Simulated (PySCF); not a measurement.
**C2H5BrSi2: density, localisation and related maps**

```yaml
atoms:
  - { symbol: Si, position_ang: [2.4457, 0.3380, 0.1998] }
  - { symbol: C, position_ang: [0.6313, 0.0906, 0.0314] }
  - { symbol: C, position_ang: [-0.5727, -0.0879, -0.1025] }
  - { symbol: Si, position_ang: [-2.3622, -0.3709, -0.3386] }
  - { symbol: Br, position_ang: [-3.4504, -0.0077, 1.5648] }
  - { symbol: H, position_ang: [2.7224, 1.7638, 0.5348] }
  - { symbol: H, position_ang: [2.9617, -0.5506, 1.2798] }
  - { symbol: H, position_ang: [3.0989, -0.0111, -1.0942] }
  - { symbol: H, position_ang: [-2.5954, -1.7829, -0.7402] }
  - { symbol: H, position_ang: [-2.8877, 0.5717, -1.3608] }
```

Geometry: PBE0-D3(BJ)/def2-SVP.

Computed with PySCF 2.14.0, wB97X-D/def2-SVPD, SCF density, gas phase.

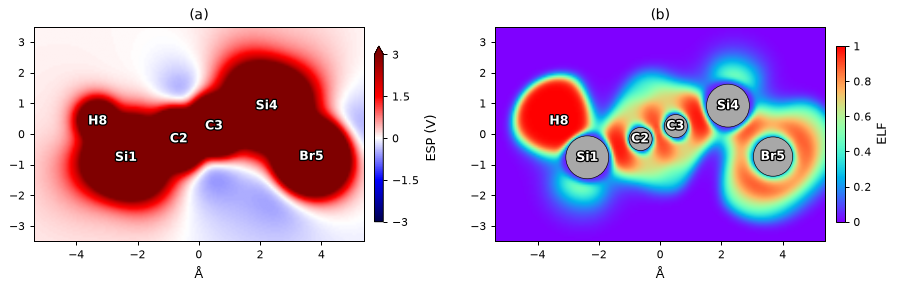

Figure 1. (a) electrostatic potential; (b) ELF on the plane of atoms C2, Si1 and H8. Grey discs cover the atomic cores in the ELF map.

Read the bonding off the picture.

The plane passes through Si, C, Br and H nuclei. C–C (1.22 Å): the ELF peaks at about 0.90 between the atoms; a multiple bond. C–Si (1.83 Å): the ELF peaks at about 0.95 between the atoms (a covalent bond). Si–Br (2.22 Å): the ELF peaks at about 0.90 between the atoms (a polar covalent bond). Si–H (1.49 Å): the ELF climbs to about 1 towards the hydrogen, as it does in any bond to H. The ELF also peaks beside Br5, away from the bonds: lone-pair regions. In this plane, outside the dense part of the molecule, the potential is most negative (−0.6 V) near C3.

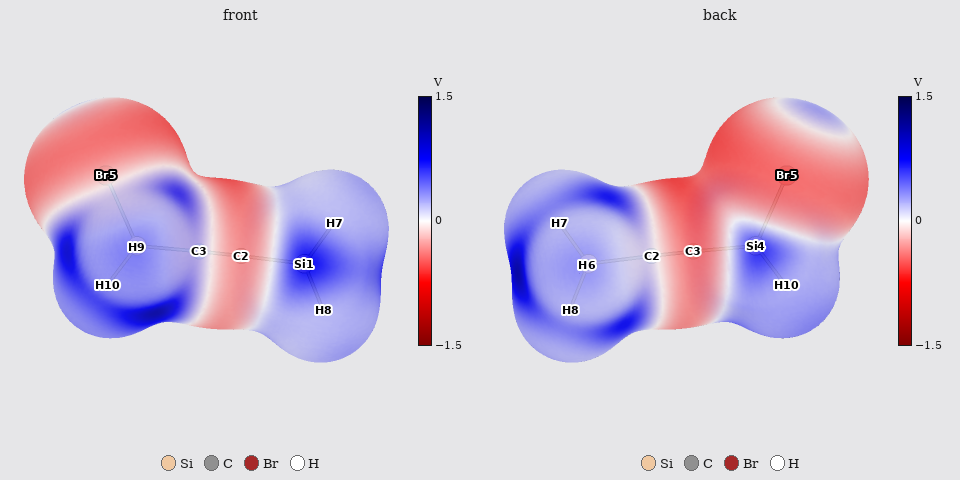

Figure 2. The molecular electrostatic potential painted on the density surface at 0.001 e/bohr³, seen from the front and from behind; the colour scale runs from red (negative) to blue (positive).

Describe the electrostatic potential map.

The most negative region (about −0.5 V) lies over C2, C3 and Br5, the most positive (about +1.0 V) over Si1 and Si4. Br5 shows a σ-hole: about +0.3 V at the tip opposite its bond, against about −0.4 V on its flanks.

Timing: the TDDFT wB97X-D/def2-SVPD run behind this (10 atoms in its input) took 28 s (wall time) on one thread of Arm Neoverse V2, with a peak memory of 0.76 GiB. The host was shared with other jobs.
